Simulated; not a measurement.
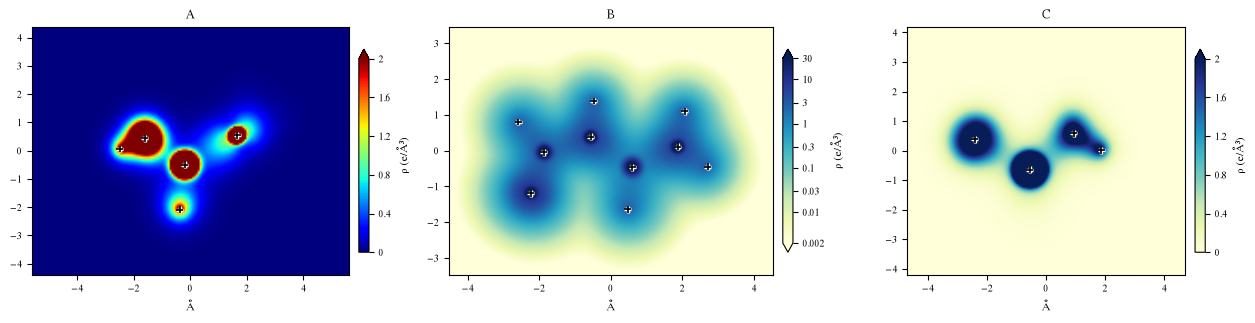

The electron density of 3 systems, each on a plane through atoms (crosses mark nuclei in the plane).

The calculation used RKS PBE0-D4/def2-TZVPP.

System 1: CH3Cl3Ge, the plane of atoms C1, Ge2 and Cl4. Geometry: PBE0-D4/def2-TZVP.

```tsv
atom	x (Å)	y (Å)	z (Å)
C	-0.7217	-0.2045	0.8185
Ge	0.5373	0.1341	-0.5988
Cl	2.1755	-1.2337	-0.5273
Cl	-0.3808	-0.0613	-2.5169
Cl	1.3411	2.1083	-0.4682
H	-1.1090	-1.2176	0.7136
H	-1.5368	0.5151	0.7469
H	-0.2135	-0.0974	1.7764
```

System 2: CH6AlBO (SMILES C[BH][AlH][OH]), the plane of atoms B2, Al3 and O4. Geometry: PBE0-D4/def2-TZVP.

```yaml
atoms:
  - { symbol: C, position_ang: [-1.3535, 0.0427, -1.1541] }
  - { symbol: B, position_ang: [-0.7623, -0.4232, 0.2073] }
  - { symbol: Al, position_ang: [1.2989, -0.3747, 0.7494] }
  - { symbol: O, position_ang: [1.9215, 1.1235, 1.2775] }
  - { symbol: H, position_ang: [-2.2884, -0.4442, -1.4436] }
  - { symbol: H, position_ang: [-1.6291, 1.0904, -0.9272] }
  - { symbol: H, position_ang: [-0.6754, 0.0890, -2.0074] }
  - { symbol: H, position_ang: [-1.5670, -0.7755, 1.0331] }
  - { symbol: H, position_ang: [2.3087, -1.6134, 0.7136] }
  - { symbol: H, position_ang: [2.8298, 1.2344, 1.5545] }
```

System 3: CH5BN2O (SMILES NBNC=O), the molecular plane. Geometry: PBE0-D4/def2-TZVP.

```xyz
10

N    -0.1125    1.0773    1.5357
B    -0.5045    0.1991    0.5230
N     0.4429   -0.2101   -0.4862
C     0.1944   -1.0633   -1.5327
O    -0.8529   -1.6027   -1.7683
H     0.8077    1.4704    1.6356
H    -0.7539    1.3757    2.2477
H    -1.6171   -0.2168    0.4839
H     1.3906    0.1359   -0.4660
H     1.0883   -1.2166   -2.1697
```

### Which map belongs to which system?

Panel A is system 2, CH6AlBO: the plane holds B, Al, O and H. Al–O (1.71 Å): ρ at the midpoint is about 0.89 e/Å³. Panel B is system 3, CH5BN2O: the plane holds N, B, C, O and H. C–O (1.20 Å): the density is about 3.5 e/Å³ at the midpoint. Panel C is system 1, CH3Cl3Ge: the plane holds C, Ge, Cl and H. C–Ge (1.93 Å): ρ is about 0.93 e/Å³ halfway.

Cost: 3 timed runs behind this (PBE0-D4/def2-TZVPP single point; inputs of 8 to 10 atoms) took 2.6 to 5.5 s of wall time each, on 2 to 4 threads of various Arm Neoverse processors. Launch command of the longest: `dft run in.yaml --threads 2 --pin off --events-out ev --progress --plain --max-ram 4352MiB`. The hosts were shared, and the program was a development build.
